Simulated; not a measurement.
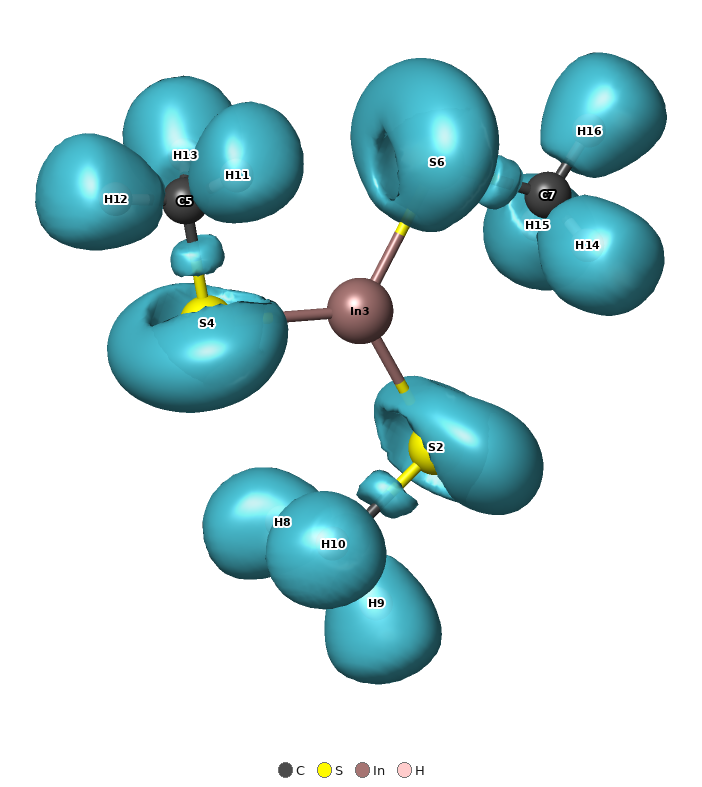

*C$_{3}$H$_{9}$InS$_{3}$. Isosurface of the ELF at 0.8 (cyan), seen at a tilt. Only the valence region is drawn (cores and ρ < 0.01 e/Å³ removed).*

Geometry: PBE0-D4/def2-TZVP; core potentials replace the inner electrons of In.

These are results of RKS PBE0-D4/def2-TZVPP, not measurements.

```xyz
16

C    -2.7642    1.6715    0.3809
S    -1.1192    2.0725   -0.2909
In    0.0004    0.0001    0.0002
S    -1.1455   -1.8424    0.9620
C     0.1624   -3.1100    0.9392
S     2.2656   -0.2296   -0.6701
C     2.6016    1.4385   -1.3202
H    -2.7094    1.3927    1.4322
H    -3.3637    2.5773    0.2897
H    -3.2446    0.8757   -0.1863
H     0.4931   -3.3254   -0.0758
H    -0.2762   -4.0133    1.3634
H     1.0150   -2.8154    1.5493
H     1.9585    1.6748   -2.1667
H     2.4883    2.1985   -0.5486
H     3.6379    1.4346   -1.6584
```

Describe the localisation domains.

The surface consists of three regions between bonded C–S atoms (shared pairs), nine regions around hydrogen nuclei and three regions wrapped around S (the valence shell of each).

Values along some short contacts:
C–S (1.82 Å): the ELF peaks at about 0.90 between the atoms; a shared electron pair. In–S (2.37 Å): the ELF peaks at about 0.85 in the valence shell of S, 0.9 Å from its nucleus, and drops to about 0.20 between the two atoms.

Time and hardware: the PBE0-D4/def2-TZVPP single point behind this (16 atoms in its input) took 7.5 s of wall time on one NVIDIA H100 GPU, with 2 threads of AMD EPYC 7R13. Command: `dft run in.yaml --threads 2 --pin off --events-out ev --progress --plain --max-ram 32768MiB --backend cuda --devices 0, --max-vram 18GiB`. The host and GPU were shared, and the program was a development build.
